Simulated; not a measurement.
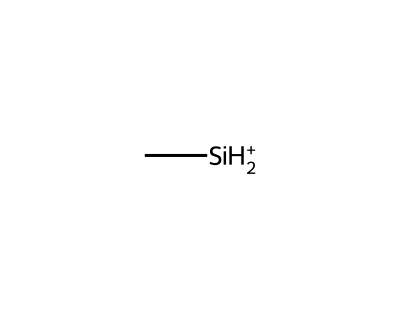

Charge +1, singlet. Computed geometry: PBE0-D4/def2-TZVP optimisation. No frequency run is at hand to confirm it as a minimum. Properties computed with RKS PBE0-D4/def2-TZVPP.

Computed properties:

The species is CH5Si(+) (`C[SiH2+]`).
- HOMO energy (Kohn–Sham orbital): −16.27 eV
- LUMO energy (Kohn–Sham orbital): −9.13 eV
- HOMO–LUMO gap: 7.14 eV
- dispersion correction: −5.5 kJ/mol

Cost: the PBE0-D4/def2-TZVPP run behind this (7 atoms in its input) took 1.3 s on 2 threads of Arm Neoverse V1. The host was shared, so the time is rough. The program was a development build.
